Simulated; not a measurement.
## Single-point calculation of AlOF

System: AlOF.
Method: RPA (PBE)/def2-TZVPP, RKS.

The geometry was optimised with r2SCAN/def2-SVP.

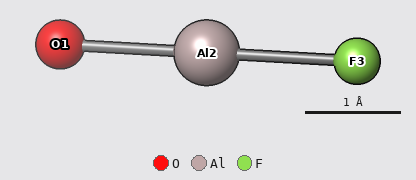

Fig. 1: The structure (ball-and-stick view, seen at a tilt; atoms are numbered from 1 in the order of the input). Sticks mark near contacts. Bond lengths as drawn: Al–F 1.65 Å and Al–O 1.60 Å.

Input
```yaml
crystal:
  periodic: [false, false, false]
  atoms:
    - {symbol: O, position_ang: [0.835756, 0.886314, 1.235382]}
    - {symbol: Al, position_ang: [0.447907, -0.380153, 0.329012]}
    - {symbol: F, position_ang: [0.049636, -1.680862, -0.601794]}
basis:
  gaussian:
    orbitals: def2-TZVPP
hamiltonian:
  xc: pbe
correlation:
  method: rpa
  frozen_orbitals: {Al: 5, F: 1, O: 1}
```

Hardware: 1 thread of Arm Neoverse V2, 112 GiB of memory available, shared host.

Command:
```bash
dft run input.yaml --threads 1 --pin off --max-ram 3480MiB --events-out events.jsonl --progress --plain --runs-dir runs
```

Output
```
Functional definition: PBE
  name "PBE"
  parameter kappa = 0.804
  parameter beta = 0.06672455060314922
  exchange = pbe_x(kappa = kappa, mu = beta*pi^2/3)
  correlation = pbe_c(beta = beta)
669 factors; integrals over basis functions are off by at most 1.0e-3 eV
mean field evaluation 1: about -11340.9394 eV, gradient 9.2e1 eV
mean field evaluation 2: about -11340.9350 eV, gradient 9.2e1 eV
mean field evaluation 4: about -11341.5544 eV, gradient 8.5e1 eV
mean field evaluation 8: about -11356.2560 eV, gradient 2.2e0 eV
mean field evaluation 16: about -11356.2656 eV, gradient 1.1e-4 eV
mean field evaluation 32: about -11288.5146 eV, gradient 8.6e1 eV
mean field -11356.26563334 eV, -417.3350644720 hartree, gradient 4.4e-6 eV, S^2 0.000000; 0 other end points of the search recorded, 0 dependent functions left out
7 core orbitals not correlated: weight in the atoms' cores, before any rotation towards them, 0.999 or more for the frozen orbitals, at most 0.000 for the correlated occupied ones
reference -11328.02627487 eV, -416.2972871894 hartree; 8, 8 occupied and 89, 89 virtual orbitals, 669 factors
Total energy: -11351.21957487 eV, -417.1496252436 hartree
```

Results in brief

- outcome: converged
- total energy: −417.149625 hartree
- SCF energy: −417.335066 hartree
- correlation energy: −0.852338 hartree
- basis functions: 104
- SCF solution under orbital rotations: stable
- wall time: 2.3 s
- peak memory: 0.13 GiB
